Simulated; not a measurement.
## Nb(100) slab, 3 layers: phonon inputs changed

Which inputs matter for the phonons of Nb(100) slab, 3 layers, and which break the run?

Main program and level: unnamed code; DFT PBE, scalar-relativistic, plane waves, PAW.

## Step 1: Starting point

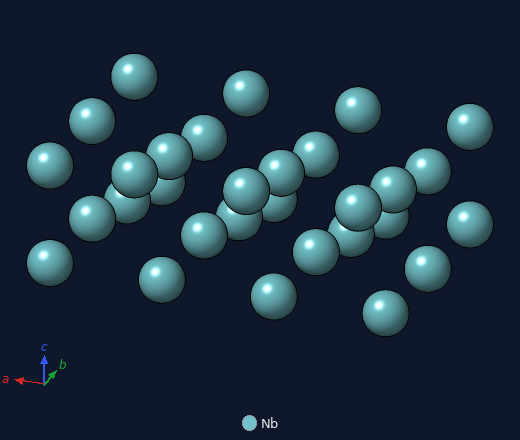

Start, viewed from a free direction; niobium teal. 3×2×1 cells are drawn. Some periodic images of atoms are drawn too.

The cell holds 3 atoms: 3 Nb. Its edges and angles: a = 3.270 Å, b = 3.270 Å, c = 30.400 Å, α = 90.0°, β = 90.0°, γ = 90.0°. Vacuum lies along c.

## Step 2: Modes at Γ

The cell comes from relaxations at this level that are not shown. The zone centre comes first: it holds the modes that light can see, as far as symmetry allows. No field response is asked, since the mesh shows no gap.

The input, input.yaml:

```yaml
crystal:
  lattice:
    - [3.2700320031, 0.0, 0.0]
    - [0.0, 3.2700320031, 0.0]
    - [0.0, 0.0, 30.4000004]
  atoms:
    - { symbol: Nb, position: [0.0, 0.0, 0.2202992907] }
    - { symbol: Nb, position: [0.5, 0.5, 0.2680921017] }
    - { symbol: Nb, position: [0.0, 0.0, 0.3158849128] }
  periodic: [true, true, false]
kpoints:
  mp_grid: { grid: [12, 12, 1] }
hamiltonian:
  xc: pbe
scf:
  occupations: { method: methfessel_paxton, width: 0.15 }
output:
  eigenvalues: true
phonons:
  method: dfpt
```

Run with:

```console
$ dft run input.yaml --threads 8 --pin off --max-ram 14336MiB --backend cpu --events-out ev --progress --plain --runs-dir out
```

Numbers of over 12 decimals in the logs are rounded to 6 here.

The log of the run:

```text
Warning: crystal.symmetry: narrowed to the stabiliser of the run's FFT grids — unitary ops 16 → 8. A phonons.method: dfpt run fills in the rows of the dynamical matrix that it does not solve by its symmetry operations, which is exact only for operations that map its FFT grids onto themselves: filled in by any other, the frequencies could depend on the order in which like atoms are typed, or, by more than the grids' own error, on where the crystal sits among the grids' points. Excluded: 8 operations. The run can therefore solve more perturbations, solve them on more k-points, or both, and cost more. [rest of the remark cut]
Engine: dft, x86_64-unknown-linux-gnu
Pseudopotentials: kind: paw
Pseudopotential: Nb, paw, valence charge 13, recommended cutoff 420 eV (normal), Nb.paw
Functional definition: PBE
  parameter kappa = 0.804
  parameter beta = 0.066725
  exchange = pbe_x(kappa = kappa, mu = beta*pi^2/3)
  correlation = pbe_c(beta = beta)
Crystal: 3 atoms, lattice volume = 325.071 Å³
Basis set: ecut = 420 eV, 6453 PW (Γ), exchange–correlation on 48×48×432 points (8 copies of the dense FFT grid, shifted against one another)
Bands: 24, of which v1, the nominal top of the filled ones, is band 20 counted from 1 (19 counted from 0)
Symmetry: 16 space group operations
k-points: 49 of 144 (irreducible under 2 space group operations, time reversal used)
Non-local potential: Nb, projectors of the file, l = 0: 3, l = 1: 2, l = 2: 2, l = 3: 1
PAW form: soft (Blöchl's): semilocal exchange-correlation on the pseudo side does not see the compensation charge
PAW one-centre angular grid: Nb, 590 points (default); XC on 64 Gauss nodes
Initial density: superposition of atomic densities (neutral atoms: chi_scale 0, normalization atom), corrected by the library's trained network
Initial wavefunctions: pseudopotential atomic-orbital guess
Functional: x = pbe(κ = 0.804, μ = 0.219515), c = pbe(β = 0.066725)
SCF iter   1: F=—  HF=-13653.857450 eV  |F-HF|=—  |Δ(HF+E_count)|=         —  Δρ=3.94e-3  dr2=9.72e-2  ethr=1.77e-3  ⟨swp⟩=10.8  Hψ=17553  notcnv=0
automatic band count: the SCF goes on with 28 bands, as 24 were too few: they end inside the smearing window of the response
preconditioner: auto → LDOS  [metal: Δε(μ)=0.033 eV  Ē_g=4.078 eV  σ=0.150 eV  W_gap=0.18  n_scr=18 (ndim 8)  ℏωp=8.0 eV  f_vac=0.750  D(μ)=1.58/eV (n_scr^D=8)  β→1.0]
SCF iter   2: F=—  HF=-13653.865736 eV  |F-HF|=—  |Δ(HF+E_count)|=   8.29e-3  S|Δr|=    0.00e0  Δρ=4.47e-3  dr2=1.33e-1  ethr=2.49e-4  ⟨swp⟩=3.1  Hψ=3304  notcnv=0  defer=100
SCF iter   3: F=—  HF=-13653.841719 eV  |F-HF|=—  |Δ(HF+E_count)|=   2.40e-2  S|Δr|=    0.00e0  Δρ=1.06e-3  dr2=1.09e-2  ethr=2.49e-4  ⟨swp⟩=2.6  Hψ=2251  notcnv=0  defer=100
SCF iter   4: F=—  HF=-13653.841516 eV  |F-HF|=—  |Δ(HF+E_count)|=   2.03e-4  S|Δr|=    0.00e0  Δρ=3.70e-4  dr2=1.72e-3  ethr=2.78e-5  ⟨swp⟩=3.2  Hψ=2360  notcnv=0  defer=100
SCF iter   5: F=—  HF=-13653.841367 eV  |F-HF|=—  |Δ(HF+E_count)|=   1.49e-4  S|Δr|=    0.00e0  Δρ=1.00e-4  dr2=3.08e-5  ethr=4.42e-6  ⟨swp⟩=2.7  Hψ=1833  notcnv=0  defer=100
SCF iter   6: F=—  HF=-13653.841388 eV  |F-HF|=—  |Δ(HF+E_count)|=   2.03e-5  S|Δr|=    0.00e0  Δρ=4.73e-5  dr2=1.77e-5  ethr=7.89e-8  ⟨swp⟩=4.0  Hψ=2965  notcnv=0  defer=100
SCF iter   7: F=—  HF=-13653.841389 eV  |F-HF|=—  |Δ(HF+E_count)|=   1.49e-6  S|Δr|=    0.00e0  Δρ=1.02e-5  dr2=5.83e-7  ethr=4.53e-8  ⟨swp⟩=2.7  Hψ=1837  notcnv=0  defer=100
SCF iter   8: F=—  HF=-13653.841552 eV  |F-HF|=—  |Δ(HF+E_count)|=   1.63e-4  S|Δr|=    0.00e0  Δρ=2.68e-6  dr2=1.79e-8  ethr=1.50e-9  ⟨swp⟩=3.3  Hψ=2692  notcnv=0  defer=35
SCF iter   9: F=—  HF=-13653.841552 eV  |F-HF|=—  |Δ(HF+E_count)|=   1.35e-8  S|Δr|=    0.00e0  Δρ=8.94e-7  dr2=3.14e-9  ethr=4.60e-11  ⟨swp⟩=3.7  Hψ=2819  notcnv=0  defer=35
SCF iter  10: F=—  HF=-13653.841552 eV  |F-HF|=—  |Δ(HF+E_count)|=   2.82e-9  S|Δr|=    0.00e0  Δρ=1.02e-7  dr2=2.39e-11  ethr=8.04e-12  ⟨swp⟩=3.8  Hψ=2838  notcnv=0  defer=35
SCF iter  11: F=—  HF=-13653.841552 eV  |F-HF|=—  |Δ(HF+E_count)|=  4.91e-10  S|Δr|=    0.00e0  Δρ=4.82e-8  dr2=1.26e-11  ethr=1.00e-12  ⟨swp⟩=20.0  Hψ=10414  notcnv=0
SCF iter  12: F=-13653.841552 eV  HF=-13653.841552 eV  |F-HF|=4.00e-11  |Δ(HF+E_count)|=  3.27e-11  S|Δr|=    0.00e0  Δρ=1.01e-8  dr2=8.27e-13  ethr=1.00e-12  ⟨swp⟩=7.0  Hψ=5952  notcnv=0
SCF 1 converged in 12 iterations: F = -13653.841552 eV  dr2 = 8.27e-13
  greatest PAW one-centre occupation: 0.998 electrons in one spin orbital (limit 2), on the Nb atom at site 1 (counted from 0), in its partial waves of l = 0
DFPT response loops at Γ: preconditioner auto → none (partly filled bands, converged f_vac=0.750); β = 0.50; Broyden in place of MSR1
SCF converged after 12 iterations
Stability not checked: this state was not tested for a lower state beside it, because cold or Methfessel-Paxton smearing, or corrected tetrahedra, fill the levels in a way that the test cannot read (fill_not_monotonic; see scf.lower_state_search)
Free energy (F): -13653.841552 eV
Harris-Foulkes:  -13653.841552 eV  (|F-HF|=4.00e-11)
Internal energy: -13653.848802 eV  (E = F + TS)
E sigma→0 (E₀):  -13653.843365 eV
Entropy (-TS):   0.007250 eV (2.417 meV/atom)
Fermi energy:    -3.626577 eV
--- Per-component energies (eV) ---
  E_band       = -1050.804562
  E_kinetic    = 1183.776054
  E_local      = -81211.679689  (includes V_loc(G=0)·N_el)
  E_nonlocal   = 363.535053
  E_hartree    = 39786.937713
  E_xc         = -524.393637
  E_vxc        = -635.805766  (∫ρ·V_xc dr)
  E_paw        = -9221.312947  (= ΣΔE_a)
  E_vpaw       = -324.505601  (= ΣTr[D̂ρ^β])
  E_aug_tail   = 0.000023  (compensation charges beyond the density's cutoff)
  E_ewald      = 35969.288629
  E_smearing   = 0.007250  (= −TS)
  E_closure    = 0.000000  (closes the sum)
  Σ components = -13653.841552   (vs F -13653.841552, Δ=0.00e0)
--- Band table (eV; the first three rows and the last of 49) ---
  k-point 0: bands = [... 16 lower, -5.0567, -3.7128, -3.5188, -3.2996, -3.2775, -3.2775, -2.9684, -2.9684, ... 4 higher]
  k-point 1: bands = [... 16 lower, -5.0414, -4.0199, -3.8492, -3.4355, -3.2739, -3.1177, -2.7088, -2.6855, ... 4 higher]
  k-point 2: bands = [... 16 lower, -4.8421, -4.4937, -4.3035, -3.8413, -3.1516, -2.7897, -2.4229, -2.2256, ... 4 higher]
  k-point 48: bands = [... 16 lower, -4.9768, -4.7951, -4.7951, -2.0712, -2.0712, -1.6361, -0.9851, -0.2852, ... 4 higher]
  ° read free of the cell's end (the report's vacuum.weakly_bound_levels)
--- Phonons (Γ-DFPT): 6 representative perturbations + reference, on 49 of 144 k-points (Σ response iterations 30) ---
  ASR residual: 6.617e-5 → 0.000e0 eV/Å²; symmetrization residual: 2.581e-5 eV/Å²
  The last average, over the group as it would stand without the narrowing to the FFT grids, took up to 4.888e-6 eV/Å² of the zone centre's force constants
  ASR residual per site (eV/Å²): 6.62e-5 4.04e-5 6.52e-5
  Γ frequencies (cm⁻¹): 0.00 0.00 0.00 104.11 104.11 210.34 240.29 240.29 257.00
  non-analytic LO–TO correction: not included (Born effective charges unavailable; polar crystals: no LO–TO splitting at Γ)
```

It took 32 s on 8 threads of Intel Xeon Platinum 8488C (Sapphire Rapids), shared host; peak memory 1.8 GiB; 3.8 min of CPU time.

Numbers from this step:

| Quantity | Value |
| --- | --- |
| gap on the k-mesh | 0 eV |
| sum-rule residual before enforcement | 6.62e-5 eV/Å² |
| point group | 4/mmm |
| area per atom | 3.564 Å² |
| highest optical mode at the zone centre (no LO-TO term) | 257 cm⁻¹ |
| lowest optical zone-centre mode | 104.1 cm⁻¹ |

Patterns of degenerate modes are one choice out of their space. Modes at Γ:

```csv
mode,frequency (cm⁻¹),symmetry
1,0.0,acoustic
2,0.0,acoustic
3,0.0,acoustic
4,104.1,Eg
5,104.1,Eg
6,210.3,A1g
7,240.3,Eu
8,240.3,Eu
9,257.0,A2u
```

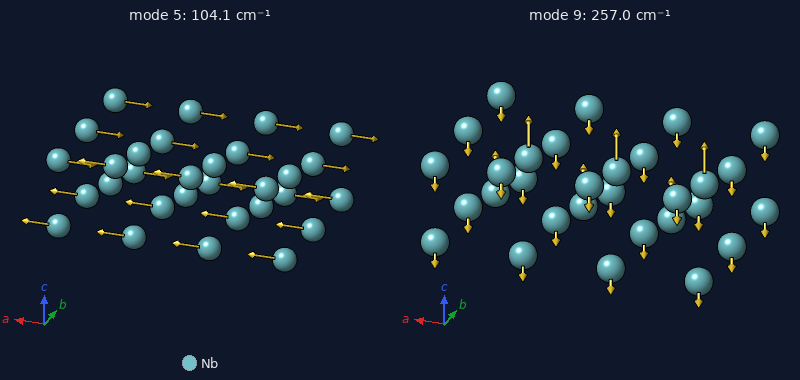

Displacement patterns of modes 5 and 9 at Γ; arrows are exaggerated. 3×2×1 cells are drawn. Some periodic images of atoms are drawn too.

Before it was imposed, the acoustic sum rule was missed by 6.6e-5 eV/Å². Small misses are needed for a sound result but don't prove that mesh and cutoff are converged. The lowest optical mode is real, 104 cm⁻¹.

## Step 3: Response at finite wavevector

Stability and thermal properties need the whole zone. Linear response on a 4×4×1 q mesh gives force constants as far as a supercell of that size would.

input.yaml: that of step 2 with these lines changed.

```diff
@@ -20 +20,6 @@
   method: dfpt
+  qmesh: [4, 4, 1]
+  temperatures: { t_max: 1000, t_step: 50 }
+  qpath:
+    path: [[0.0, 0.0, 0.0], [0.0, 0.5, 0.0], [0.5, 0.5, 0.0], [0.0, 0.0, 0.0]]
+    npoints: 10
```

The log of the run:

```text
[...]
Crystal: 3 atoms, lattice volume = 325.071 Å³
Basis set: ecut = 420 eV, 6453 PW (Γ), exchange–correlation on 48×48×432 points (8 copies of the dense FFT grid, shifted against one another)
Bands: 24, of which v1, the nominal top of the filled ones, is band 20 counted from 1 (19 counted from 0)
Symmetry: 16 space group operations
k-points: 28 of 144 (irreducible under 8 space group operations)
[...]
SCF iter   1: F=—  HF=-13653.857560 eV  |F-HF|=—  |Δ(HF+E_count)|=         —  Δρ=3.93e-3  dr2=9.70e-2  ethr=1.77e-3  ⟨swp⟩=10.8  Hψ=10130  notcnv=0
[...]
SCF iter  12: F=-13653.841552 eV  HF=-13653.841552 eV  |F-HF|=2.55e-11  |Δ(HF+E_count)|=  6.91e-11  S|Δr|=    0.00e0  Δρ=5.75e-9  dr2=2.93e-13  ethr=1.00e-12  ⟨swp⟩=7.1  Hψ=3436  notcnv=0
SCF 1 converged in 12 iterations: F = -13653.841552 eV  dr2 = 2.93e-13
[...]
phonons: the bands overlap, so this run is a metal and interpolates without the dipole-dipole term. If the crystal is really an insulator or semiconductor, its LO-TO splitting is missing
NSCF: frozen V_eff on 28 k-points
[...]
DFPT response loops at q = (0, 0, 0) (fractional): preconditioner auto → none (partly filled bands, converged f_vac=0.750); β = 0.50; Broyden in place of MSR1
[...]
SCF converged after 12 iterations
[...]
Free energy (F): -13653.841552 eV
[...]
Internal energy: -13653.848802 eV  (E = F + TS)
E sigma→0 (E₀):  -13653.843365 eV
Entropy (-TS):   0.007250 eV (2.417 meV/atom)
Fermi energy:    -3.626578 eV
[...]
--- Band table (eV; the first three rows and the last of 28) ---
  k-point 0: bands = [... 16 lower, -5.0567, -3.7128, -3.5188, -3.2996, -3.2775, -3.2775, -2.9684, -2.9684, ... 4 higher]
  k-point 1: bands = [... 16 lower, -5.0414, -4.0199, -3.8492, -3.4355, -3.2739, -3.1177, -2.7088, -2.6855, ... 4 higher]
  k-point 2: bands = [... 16 lower, -4.8421, -4.4937, -4.3035, -3.8413, -3.1516, -2.7897, -2.4229, -2.2256, ... 4 higher]
  k-point 27: bands = [... 16 lower, -4.9768, -4.7951, -4.7951, -2.0712, -2.0712, -1.6361, -0.9851, -0.2852, ... 4 higher]
  ° read free of the cell's end (the report's vacuum.weakly_bound_levels)
--- Phonons (Γ-DFPT): 6 representative perturbations + reference (Σ response iterations 27) ---
  ASR residual: 5.594e-5 → 0.000e0 eV/Å²; symmetrization residual: 1.081e-5 eV/Å²
[...]
ASR residual per site (eV/Å²): 5.59e-5 5.20e-5 5.33e-5
  Γ frequencies (cm⁻¹): 0.00 0.00 0.00 104.11 104.11 210.34 240.29 240.29 257.00
--- Phonons (arbitrary-q DFPT): 6 irreducible q on the 4×4×1 mesh ---
  q = [0.0000, 0.0000, 0.0000] (star 1, of the zone-centre solve; hermiticity 1.44e-6, symmetrization 5.48e-13, taken by the last average 1.99e-7): -0.00 0.00 0.00 104.11 104.11 210.34 240.29 240.29 257.00
  q = [0.0000, 0.2500, 0.0000] (star 4, 9 solved perturbations on 84 of 144 k-point pairs; hermiticity 1.25e-6, symmetrization 1.57e-9, taken by the last average 2.47e-7): 34.66 52.06 100.35 117.39 146.00 179.84 221.74 238.15 238.17
[...]
q = [0.2500, 0.2500, 0.0000] (star 4, 6 solved perturbations in 666 linear systems a pass and spin channel, the states on 144 of 144 k-point pairs; hermiticity 1.35e-6, symmetrization 1.95e-9, taken by the last average 2.13e-7): 67.21 105.05 113.43 122.24 143.52 165.90 225.72 239.75 247.76
[...]
sum rule: each row above includes the acoustic sum rule's correction from the zone centre's row sums; it moved no ω² by more than (0.40 cm⁻¹)²
  mesh force constants: q→R imaginary residual 2.37e-18; ASR residual 5.594e-5 → 0.000e0 eV/Å²; symmetrization residual 3.553e-15 eV/Å²
  interpolated dispersion: 31 rows × 9 modes
  density of states and harmonic sums: on the 20×20×1 q-mesh, interpolated from the force constants of a 4×4×1 supercell (no non-analytic term)
  largest difference from the sums on the solved wave vectors: F 3.69e-2 eV, S 4.72e-5 and C_V 1.03e-5 eV/K
  zero-point energy: 0.087188 eV/cell   skipped modes (ω ≤ 0): 8, of them read as no rigid motion or as one in doubt: 5 (6.000e-2 modes/cell left out, lowest -11.70 cm⁻¹)   left out of the sums: 7.50e-3 of the cell's modes: C_V's classical limit lies that fraction below 3 k_B per atom; for a crystal, a wire or a layer, F and S can be off by more, and a phonons.interpolated_qmesh denser along its periods is the remedy for the sampling
```

It took 4.5 min on 8 threads; peak memory 3 GiB; 34 min of CPU time.

Numbers from this step:

```yaml
sum_rule_residual_before_enforcement: 5.59e-5 eV/Å²
lowest_frequency_on_the_path: -11.70 cm⁻¹
highest_frequency_on_the_path_or_at_a_solved_wavevector: 272.9 cm⁻¹
lowest_mode_on_the_q_mesh_acoustic_modes_at_gamma_apart: 34.66 cm⁻¹
```

Frequencies (cm⁻¹) solved at each irreducible wavevector; negative means imaginary. Frequencies by wavevector, by row:

```csv
q in reciprocal lattice units,star,mode 1,mode 2,mode 3,mode 4,mode 5,mode 6,mode 7,mode 8,mode 9
0 0 0,1,0,0,0,104.1,104.1,210.3,240.3,240.3,257
0 0.25 0,4,34.7,52.1,100.3,117.4,146,179.8,221.7,238.2,238.2
0 -0.5 0,2,55.5,104,122,151.7,153.1,155.1,182.8,209.3,269
0.25 0.25 0,4,67.2,105,113.4,122.2,143.5,165.9,225.7,239.8,247.8
0.25 -0.5 0,4,75.9,114.5,131.2,132.6,162.1,167.8,197.9,225.3,271.9
-0.5 -0.5 0,1,106.2,106.2,133.9,133.9,170.3,177.5,203.1,255.7,255.7
```

Symmetry leaves 6 wavevectors to solve. The lowest mode among them, the acoustic zeros apart, lies at q = (0, 0.25, 0) and is real, 34.7 cm⁻¹. Between them the interpolated path dips to 12i cm⁻¹.

[end of part 1 of 2]

[Logs are printed without paths, hosts, clocks, repeated set-up lines and the standing remarks that a program may print on its own settings, such as how far it seeks lower states.]

[Hosts, paths, dates, database ids (printed as entryN), source tags and the programs' standing remarks are cut or masked in the printed files.]
